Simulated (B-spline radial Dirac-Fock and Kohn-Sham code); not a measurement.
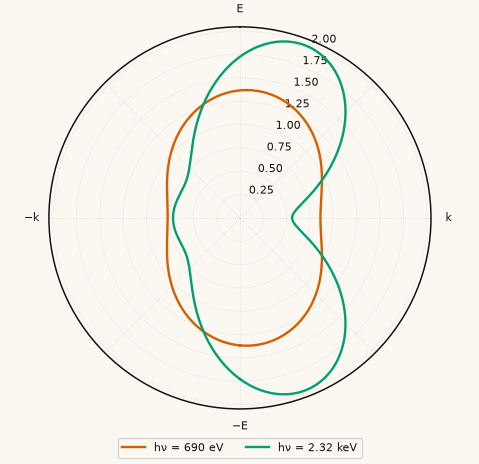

Angular distribution of photoelectrons from Q2 (7p1/2) in the plane of the polarisation E (up) and the photon direction k (right), relative to an isotropic one. The figure is for neutral moscovium. Level of theory: a Dirac–Hartree–Slater potential; 1 + βP₂(cos θ) + (δ + γ cos²θ) sin θ cos φ with E1 and E1–E2 terms; calculated with a B-spline radial atomic code. Open shells are averaged over j.

What are β, γ and δ at 2.32 keV?

Answer. β = 0.725, γ = 1.336, δ = −0.079.

Is the pattern at 2.32 keV symmetric between forward and backward?

Answer. No: 45° forward of E it is 2.1 times the value 45° backward, from the non-dipole terms.
